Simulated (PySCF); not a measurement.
NMR shielding calculation, with input and output: C₄H₈Se

System: C₄H₈Se.
Method: GIAO PBE0/cc-pVDZ NMR shielding, non-relativistic, gas phase (PySCF 2.14.0).

The geometry comes from this level: GFN2-xTB. It belongs to a series of runs on one base structure; here: PBE0/cc-pVDZ; guess huckel; aux def2-universal-jkfit. Figures and captions count atoms from 1; the log counts them from 0 in places.

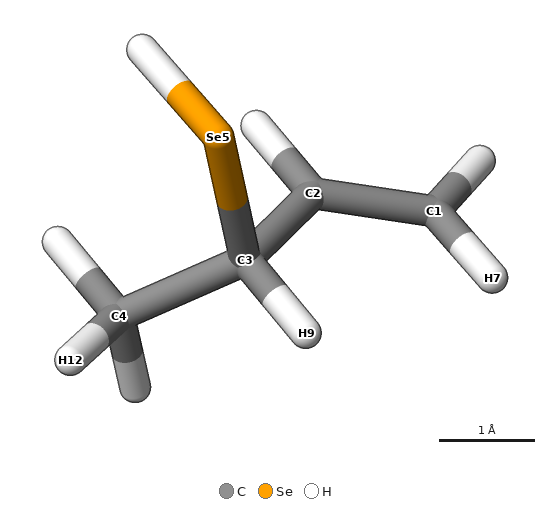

Fig. 1: The input geometry (stick view, seen at a tilt; atoms are numbered from 1 in the order of the input).

**Summary**

| quantity | value |
| --- | --- |
| outcome | converged |
| total energy | −2558.263218 hartree |
| HOMO | −6.25 eV |
| LUMO | −0.20 eV |
| dipole moment | 1.47 D |
| isotropic shielding, C | 54.3 to 169.7 ppm |
| isotropic shielding, Se | 1684.9 ppm |
| isotropic shielding, H | 25.8 to 30.5 ppm |
| hardware | 1 CPU thread, shared host |
| wall time | 11 s |
| peak memory | 0.61 GiB |

**Remarks**

Settings chosen away from the usual ones: PBE0/cc-pVDZ; guess huckel; aux def2-universal-jkfit. Spin–orbit coupling is left out, which matters for the heavy atoms.

**The input**
```
{"job": {"kind": "nmr", "xc": "PBE0", "basis": "cc-pVDZ", "pop": false, "scf": {"guess": "huckel", "aux": "def2-universal-jkfit"}}, "charge": 0, "multiplicity": 1}
C      2.131799    -0.035482    -0.011873
C      0.881665     0.118805    -0.411464
C     -0.297381     0.055193     0.488932
C     -1.399830    -0.844420    -0.040711
Se    -1.003501     1.925323     0.755430
H      2.959686     0.018725    -0.697614
H      2.375653    -0.225144     1.020612
H      0.656245     0.312397    -1.453101
H     -0.002569    -0.240359     1.500004
H     -1.717365    -0.522035    -1.031251
H     -1.030616    -1.866591    -0.112363
H     -2.262367    -0.831125     0.622403
H     -1.295806     2.135198    -0.646732
```

The first line tells a small driver script what to run in PySCF; the rest is the geometry in Å.

Launched with:
```bash
OMP_NUM_THREADS=1 python <driver script> task.json out
```

**The program's output**
```
final grid: 100888 points
cycle   1  E = -2554.0666848158  dE =  1.810e+00  |g| = 3.445e+00  |ddm| = 9.928e+00
cycle   2  E = -2522.4729353266  dE =  3.159e+01  |g| = 7.616e+00  |ddm| = 4.023e+01
cycle   3  E = -2557.7938302566  dE = -3.532e+01  |g| = 1.189e+00  |ddm| = 3.909e+01
cycle   4  E = -2557.8993639247  dE = -1.055e-01  |g| = 1.020e+00  |ddm| = 4.312e+00
cycle   5  E = -2558.2461781248  dE = -3.468e-01  |g| = 2.221e-01  |ddm| = 2.121e+00
cycle   6  E = -2558.2580976100  dE = -1.192e-02  |g| = 1.323e-01  |ddm| = 5.972e-01
cycle   7  E = -2558.2629663497  dE = -4.869e-03  |g| = 3.065e-02  |ddm| = 2.242e-01
cycle   8  E = -2558.2631767207  dE = -2.104e-04  |g| = 1.202e-02  |ddm| = 6.400e-02
cycle   9  E = -2558.2632161573  dE = -3.944e-05  |g| = 2.302e-03  |ddm| = 2.251e-02
cycle  10  E = -2558.2632173880  dE = -1.231e-06  |g| = 7.474e-04  |ddm| = 4.788e-03
cycle  11  E = -2558.2632175291  dE = -1.411e-07  |g| = 1.585e-04  |ddm| = 1.436e-03
cycle  12  E = -2558.2632175355  dE = -6.349e-09  |g| = 4.916e-05  |ddm| = 3.222e-04
cycle  13  E = -2558.2632175362  dE = -7.076e-10  |g| = 1.903e-05  |ddm| = 1.338e-04
converged SCF energy = -2558.2632175362

GIAO shielding tensors (ppm)
atom      isotropic    diamagn.    paramagn.     s11        s22        s33       span
  0 C       87.525     254.072    -166.547    -10.486    100.460    172.600    183.086
  1 C       54.304     252.634    -198.331    -61.833     69.515    155.229    217.062
  2 C      148.264     245.381     -97.117    134.547    148.660    161.584     27.037
  3 C      169.679     245.453     -75.775    151.712    162.907    194.417     42.705
  4 Se    1684.859    2996.295   -1311.436   1125.785   1656.021   2272.771   1146.986
  5 H       26.729      29.558      -2.829     23.962     25.607     30.619      6.657
  6 H       26.425      32.279      -5.854     22.645     25.546     31.084      8.439
  7 H       25.768      32.803      -7.034     21.861     25.580     29.863      8.002
  8 H       28.585      32.507      -3.923     25.326     26.459     33.969      8.643
  9 H       30.547      30.937      -0.389     27.073     29.449     35.120      8.047
 10 H       30.193      30.070       0.123     25.585     27.269     37.726     12.141
 11 H       29.909      29.361       0.548     25.673     28.521     35.533      9.861
 12 H       29.749      30.808      -1.059     22.211     27.521     39.514     17.303
```

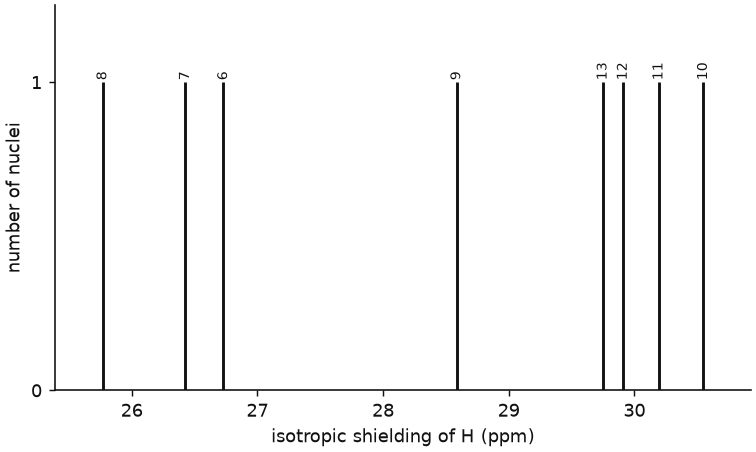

Fig. 2: Isotropic shieldings of the hydrogen nuclei in this fixed geometry, labelled by atom number; shielding grows to the right, so chemical shift grows to the left. The least shielded is H8 (25.8 ppm), the most shielded H10 (30.5 ppm).

Hardware: one thread of Arm Neoverse V2. The machine was shared with other jobs.
